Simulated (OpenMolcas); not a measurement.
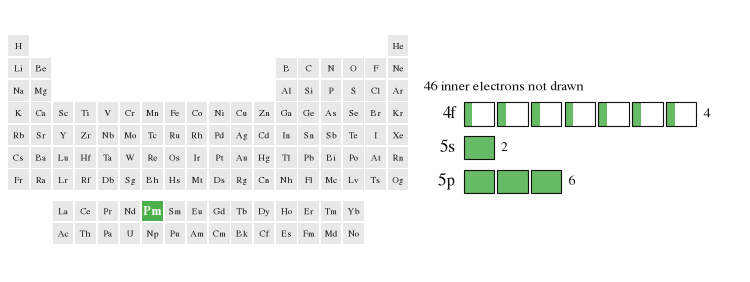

**Figure 1.** Left, the place of promethium in the periodic table; right, the outer shells of the leading configuration of the lowest level: a box for each of the 2l + 1 orbitals, shaded by the share of the shell that is filled, with the electron count at the right.

Pm³⁺ complex: multiconfigurational calculation (part 1 of 2)

System: Pm³⁺ with 8 ligands (F; cube, 2.232 Å), embedded in CaF2 by model potentials and point charges, whose field is part of the energies.
Method: state-averaged CASSCF, active space 4 electrons in the shell 4f, basis ANO-RCC-VDZP on the metal and ANO-RCC-VDZP on the ligands, DKH2 scalar Hamiltonian, spin-orbit coupling by RASSI with atomic mean-field integrals (OpenMolcas).

**Input file**
```
&GATEWAY
Basis set
Pm.ANO-RCC-VDZP.
Pm1 0.0 0.0 0.0 Angstrom
End of basis
Basis set
F.ANO-RCC-VDZP.
L1 1.288646 1.288646 1.288646 Angstrom
L2 1.288646 1.288646 -1.288646 Angstrom
L3 1.288646 -1.288646 1.288646 Angstrom
L4 1.288646 -1.288646 -1.288646 Angstrom
End of basis
Basis set
Ca.EMB-AIMP.Pascual.0s.0s.ECP.CaF2.
PseudoCharge
* 21 symmetry-unique lattice sites within 7.6 angstrom
End of basis
Basis set
F.EMB-AIMP.Pascual.0s.0s.ECP.CaF2.
PseudoCharge
* 40 symmetry-unique lattice sites within 7.6 angstrom
End of basis
Symmetry
XYZ
AngMom=0.0 0.0 0.0
AMFI
RICD
XField
1348 Angstrom 0
* Evjen-weighted lattice charges
&SEWARD
&RASSCF
FileOrb=start.orb
Symmetry=1
Spin=5
nActEl=4 0 0
Inactive=35 32
Ras2=0 7
CIRoot=35 35 1
SDav=35
CIMx=300
Iter=150 100
PrWF=0.3
OrbListing=Nothing
MaxOrb=0
LevShft=1.0
>>> COPY $Project.JobIph JOB001
&RASSCF
FileOrb=start.orb
Symmetry=1
Spin=3
nActEl=4 0 0
Inactive=35 32
Ras2=0 7
CIRoot=162 162 1
SDav=210
CIMx=300
Iter=150 100
PrWF=0.3
OrbListing=Nothing
MaxOrb=0
CIOnly
LevShft=1.0
>>> COPY $Project.JobIph JOB002
&RASSCF
FileOrb=start.orb
Symmetry=1
Spin=1
nActEl=4 0 0
Inactive=35 32
Ras2=0 7
CIRoot=162 162 1
SDav=196
CIMx=300
Iter=150 100
PrWF=0.3
OrbListing=Nothing
MaxOrb=0
CIOnly
LevShft=1.0
>>> COPY $Project.JobIph JOB003
&RASSI
NrOfJobIphs=3 33 106 31
1 2 3 4 5 6 7 8 9 10 11 12 13 14 15 16 17 18 19 20 21 22 23 24 25 26 27
28 29 30 31 32 33
1 2 3 4 5 6 7 8 9 10 11 12 13 14 15 16 17 18 19 20 21 22 23 24 25 26 27
28 29 30 31 32 33 34 35 36 37 38 39 40 41 42 43 44 45 46 47 48 49 50 51
52 53 54 55 56 57 58 59 60 61 62 63 64 65 66 67 68 69 70 71 72 73 74 75
76 77 78 79 80 81 82 83 84 85 86 87 88 89 90 91 92 93 94 95 96 97 98 99
100 101 102 103 104 105 106
1 2 3 4 5 6 7 8 9 10 11 12 13 14 15 16 17 18 19 20 21 22 23 24 25 26 27
28 29 30 31
IphNames
JOB001
JOB002
JOB003
EJob
SpinOrbit
DIPRint=1.0
SOCoupling=1000.0
Subsets=2
Property=9
'ANGMOM' 1 'ANGMOM' 2 'ANGMOM' 3 'MLTPL  1' 1 'MLTPL  1' 2 'MLTPL  1' 3
'AMFI' 1 'AMFI' 2 'AMFI' 3
SOProperty=3
'ANGMOM' 1 'ANGMOM' 2 'ANGMOM' 3
```

The file start.orb holds starting orbitals from an earlier step. A driver script formed the levels outside the program, from RASSI's spin-orbit matrix and the active-space energies, averaged over the components of each term or state.

Launched with:
```bash
OMP_NUM_THREADS=1 MOLCAS_MEM=2457 MOLCAS_PROJECT=a pymolcas a.inp > a.log  # once for each step of the input, in one work folder
```

**Log (extracts)**
```
--- SEWARD ---
Basis set label: PM.ANO-RCC...7S6P4D2F1G.

      Electronic valence basis set:
      ------------------
      Associated Effective Charge  61.000000 au
      Associated Actual Charge     61.000000 au
      Nuclear Model: Point charge

      Shell  nPrim  nBasis  Cartesian Spherical Contaminant
         s      25       7        X
         p      22       6        X
         d      15       4                 X
         f      11       2                 X
         g       4       1                 X
                  Relativistic Douglas-Kroll-Hess integrals:
                    - DKH order of Hamiltonian: 2
                    - DKH order of Properties : 0
                  Atomic mean-field integrals
--- RASSCF ---
Wave function specifications:
      -----------------------------

      Number of closed shell electrons         134
      Number of electrons in active shells       4
      Max number of holes in RAS1 space          0
      Max nr of electrons in RAS3 space          0
      Number of inactive orbitals               67
      Number of active orbitals                  7
      Number of secondary orbitals             106
      Spin quantum number                      2.0
      State symmetry                             1
Orbital specifications:
      -----------------------

      Symmetry species                           1   2
                                                ag  au
      Frozen orbitals                            0   0
      Inactive orbitals                         35  32
      Active orbitals                            0   7
      RAS1 orbitals                              0   0
      RAS2 orbitals                              0   7
      RAS3 orbitals                              0   0
      Secondary orbitals                        57  49
      Deleted orbitals                           0   0
      Number of basis functions                 92  88
      Number of CSFs                            35
      Number of root(s) required                35
      Iter CI   SX   CI       RASSCF       Energy    max ROT     max BLB   max BLB  Level Ln srch  Step   QN
          iter iter root      energy       change     param      element    value   shift minimum  type update
 Nr of preliminary CI iterations:   1
      Total energies have been shifted. Add               -10000.00 au
        1   1    9    0  -809.78732709    0.00E+00  -5.86E-02   14  53 2 -3.06E-01*  0.76   0.00    SX    NO
        2   1   10    0  -810.65037326   -8.63E-01*  1.87E-02   30  36 1 -5.97E-02*  0.53   0.00    SX    NO
        3   1   10    0  -810.73169768   -8.13E-02* -6.61E-03   17  57 1  2.38E-02*  0.57   0.00    SX    NO
        4   1    9    0  -810.74356387   -1.19E-02*  2.90E-03   30  36 1 -9.75E-03*  0.59   0.00    SX    NO
        5   1    9    0  -810.74581136   -2.25E-03* -2.23E-03   30  36 1 -4.17E-03*  0.59   1.80    LS   YES
        6   1    9    0  -810.74636083   -5.49E-04* -1.55E-03   10  36 1  5.36E-03*  0.60   1.03    QN   YES
        7   1    8    0  -810.74645673   -9.59E-05* -2.97E-04   10  50 2  1.48E-03*  0.60   0.96    QN   YES
        8   1    7    0  -810.74647026   -1.35E-05* -1.17E-04   14  53 2 -3.20E-04*  0.60   1.37    QN   YES
        9   1    6    0  -810.74647265   -2.40E-06*  3.61E-05   12  52 2 -1.15E-04*  0.60   1.05    QN   YES
       10   1    6    0  -810.74647284   -1.91E-07*  2.39E-05   12  49 2  7.11E-05   0.60   1.35    QN   YES
       11   1    5    0  -810.74647288   -3.97E-08* -2.96E-06   12  38 1  9.16E-06   0.60   1.06    QN   YES
       12   1    4    0  -810.74647289   -1.04E-09   1.53E-06   11  51 2  3.43E-06   0.60   1.38    QN   YES
      Convergence after 12 iterations
       13   1    4    0  -810.74647289   -1.20E-10   1.53E-06   12  49 2 -9.50E-07   0.60   1.38    QN   YES
      Natural orbitals and occupation numbers for root  1
      sym 2:   0.204026   0.078089   0.748625   0.251437   0.993029   0.801458   0.923336
      Natural orbitals and occupation numbers for root  2
      sym 2:   0.912560   0.090790   0.203193   0.767515   0.232095   0.968910   0.824937
      Natural orbitals and occupation numbers for root  3
      sym 2:   0.897031   0.110404   0.791810   0.203446   0.205706   0.916040   0.875564
::    RASSCF root number  1 Total energy: -10810.81871080
::    RASSCF root number  2 Total energy: -10810.81871080
::    RASSCF root number  3 Total energy: -10810.81871080
::    RASSCF root number  4 Total energy: -10810.81735363
::    RASSCF root number  5 Total energy: -10810.81735363
::    RASSCF root number  6 Total energy: -10810.81363775
::    RASSCF root number  7 Total energy: -10810.81363775
::    RASSCF root number  8 Total energy: -10810.81363775
::    RASSCF root number  9 Total energy: -10810.81307164
::    RASSCF root number 10 Total energy: -10810.81245776
::    RASSCF root number 11 Total energy: -10810.81245776
::    RASSCF root number 12 Total energy: -10810.81245776
::    RASSCF root number 13 Total energy: -10810.81058735
::    RASSCF root number 14 Total energy: -10810.74709748
::    RASSCF root number 15 Total energy: -10810.74709748
::    RASSCF root number 16 Total energy: -10810.74709748
::    RASSCF root number 17 Total energy: -10810.74706221
::    RASSCF root number 18 Total energy: -10810.74706221
::    RASSCF root number 19 Total energy: -10810.74706221
::    RASSCF root number 20 Total energy: -10810.74665625
::    RASSCF root number 21 Total energy: -10810.74258116
::    RASSCF root number 22 Total energy: -10810.71053308
::    RASSCF root number 23 Total energy: -10810.71053308
::    RASSCF root number 24 Total energy: -10810.71053308
::    RASSCF root number 25 Total energy: -10810.70744980
::    RASSCF root number 26 Total energy: -10810.70589564
::    RASSCF root number 27 Total energy: -10810.70589564
::    RASSCF root number 28 Total energy: -10810.70589564
::    RASSCF root number 29 Total energy: -10810.70482688
::    RASSCF root number 30 Total energy: -10810.70482688
--- RASSCF ---
Wave function specifications:
      -----------------------------

      Number of closed shell electrons         134
      Number of electrons in active shells       4
      Max number of holes in RAS1 space          0
      Max nr of electrons in RAS3 space          0
      Number of inactive orbitals               67
      Number of active orbitals                  7
      Number of secondary orbitals             106
      Spin quantum number                      1.0
      State symmetry                             1
Orbital specifications:
      -----------------------

      Symmetry species                           1   2
                                                ag  au
      Frozen orbitals                            0   0
      Inactive orbitals                         35  32
      Active orbitals                            0   7
      RAS1 orbitals                              0   0
      RAS2 orbitals                              0   7
      RAS3 orbitals                              0   0
      Secondary orbitals                        57  49
      Deleted orbitals                           0   0
      Number of basis functions                 92  88
      Number of CSFs                           210
      Number of root(s) required               162
      Iter CI   SX   CI       RASSCF       Energy    max ROT     max BLB   max BLB  Level Ln srch  Step   QN
          iter iter root      energy       change     param      element    value   shift minimum  type update
 Nr of preliminary CI iterations:   1
        1   1    0    0-10810.65363757    0.00E+00   0.00E+00   36  43 2 -8.02E-03*  0.00   0.00    SX    NO
      Natural orbitals and occupation numbers for root  1
      sym 2:   0.641131   0.470025   0.494751   0.577677   0.507153   0.680199   0.629064
      Natural orbitals and occupation numbers for root  2
      sym 2:   0.645250   0.470032   0.502455   0.499008   0.579464   0.623856   0.679935
      Natural orbitals and occupation numbers for root  3
      sym 2:   0.672397   0.469759   0.558240   0.489984   0.522241   0.642751   0.644628
::    RASSCF root number  1 Total energy: -10810.73407637
::    RASSCF root number  2 Total energy: -10810.73407637
::    RASSCF root number  3 Total energy: -10810.73407637
::    RASSCF root number  4 Total energy: -10810.73404249
::    RASSCF root number  5 Total energy: -10810.73404249
::    RASSCF root number  6 Total energy: -10810.73404249
::    RASSCF root number  7 Total energy: -10810.73401450
::    RASSCF root number  8 Total energy: -10810.73398934
::    RASSCF root number  9 Total energy: -10810.73398934
::    RASSCF root number 10 Total energy: -10810.73381625
::    RASSCF root number 11 Total energy: -10810.73381625
::    RASSCF root number 12 Total energy: -10810.73381625
::    RASSCF root number 13 Total energy: -10810.73312723
::    RASSCF root number 14 Total energy: -10810.73312723
::    RASSCF root number 15 Total energy: -10810.73312723
::    RASSCF root number 16 Total energy: -10810.71317982
::    RASSCF root number 17 Total energy: -10810.71317982
::    RASSCF root number 18 Total energy: -10810.71317982
::    RASSCF root number 19 Total energy: -10810.71089544
::    RASSCF root number 20 Total energy: -10810.71089544
::    RASSCF root number 21 Total energy: -10810.71089544
::    RASSCF root number 22 Total energy: -10810.71085495
::    RASSCF root number 23 Total energy: -10810.71085495
::    RASSCF root number 24 Total energy: -10810.70922766
::    RASSCF root number 25 Total energy: -10810.70922766
::    RASSCF root number 26 Total energy: -10810.70922766
::    RASSCF root number 27 Total energy: -10810.70632881
::    RASSCF root number 28 Total energy: -10810.70354765
::    RASSCF root number 29 Total energy: -10810.70354765
::    RASSCF root number 30 Total energy: -10810.70354765
--- RASSCF ---
Wave function specifications:
      -----------------------------

      Number of closed shell electrons         134
      Number of electrons in active shells       4
      Max number of holes in RAS1 space          0
      Max nr of electrons in RAS3 space          0
      Number of inactive orbitals               67
      Number of active orbitals                  7
      Number of secondary orbitals             106
      Spin quantum number                      0.0
      State symmetry                             1
Orbital specifications:
      -----------------------

      Symmetry species                           1   2
                                                ag  au
      Frozen orbitals                            0   0
      Inactive orbitals                         35  32
      Active orbitals                            0   7
      RAS1 orbitals                              0   0
      RAS2 orbitals                              0   7
      RAS3 orbitals                              0   0
      Secondary orbitals                        57  49
      Deleted orbitals                           0   0
      Number of basis functions                 92  88
      Number of CSFs                           196
      Number of root(s) required               162
      Iter CI   SX   CI       RASSCF       Energy    max ROT     max BLB   max BLB  Level Ln srch  Step   QN
          iter iter root      energy       change     param      element    value   shift minimum  type update
 Nr of preliminary CI iterations:   1
        1   1    0    0-10810.58473298    0.00E+00   0.00E+00   34  41 2 -1.38E-02*  0.00   0.00    SX    NO
      Natural orbitals and occupation numbers for root  1
      sym 2:   0.755169   0.232457   0.296986   0.339706   0.629139   0.782254   0.964290
      Natural orbitals and occupation numbers for root  2
      sym 2:   0.912794   0.232457   0.546746   0.503863   0.215113   0.885873   0.703154
      Natural orbitals and occupation numbers for root  3
      sym 2:   0.789856   0.152911   0.321892   0.491255   0.520514   0.841026   0.882547
::    RASSCF root number  1 Total energy: -10810.68660770
::    RASSCF root number  2 Total energy: -10810.68660770
::    RASSCF root number  3 Total energy: -10810.68647809
::    RASSCF root number  4 Total energy: -10810.68647809
::    RASSCF root number  5 Total energy: -10810.68647809
::    RASSCF root number  6 Total energy: -10810.68435230
::    RASSCF root number  7 Total energy: -10810.68435230
::    RASSCF root number  8 Total energy: -10810.68435230
::    RASSCF root number  9 Total energy: -10810.68364447
::    RASSCF root number 10 Total energy: -10810.68295381
::    RASSCF root number 11 Total energy: -10810.68295381
::    RASSCF root number 12 Total energy: -10810.68295381
::    RASSCF root number 13 Total energy: -10810.68242932
::    RASSCF root number 14 Total energy: -10810.68242932
::    RASSCF root number 15 Total energy: -10810.68121603
::    RASSCF root number 16 Total energy: -10810.68121603
::    RASSCF root number 17 Total energy: -10810.68121603
::    RASSCF root number 18 Total energy: -10810.66922997
::    RASSCF root number 19 Total energy: -10810.66922997
::    RASSCF root number 20 Total energy: -10810.66922997
::    RASSCF root number 21 Total energy: -10810.66897660
::    RASSCF root number 22 Total energy: -10810.66897660
::    RASSCF root number 23 Total energy: -10810.65929138
::    RASSCF root number 24 Total energy: -10810.65904714
::    RASSCF root number 25 Total energy: -10810.65904714
::    RASSCF root number 26 Total energy: -10810.65904714
::    RASSCF root number 27 Total energy: -10810.65894795
::    RASSCF root number 28 Total energy: -10810.65894795
::    RASSCF root number 29 Total energy: -10810.65373120
::    RASSCF root number 30 Total energy: -10810.65373120
```

(Continued in part 2.) Outcome of the run: converged.

Cost: the OpenMolcas run behind this (21 atoms in its input) needed 1.7 min of wall time on one thread of Arm Neoverse V2. The host was shared with other jobs.
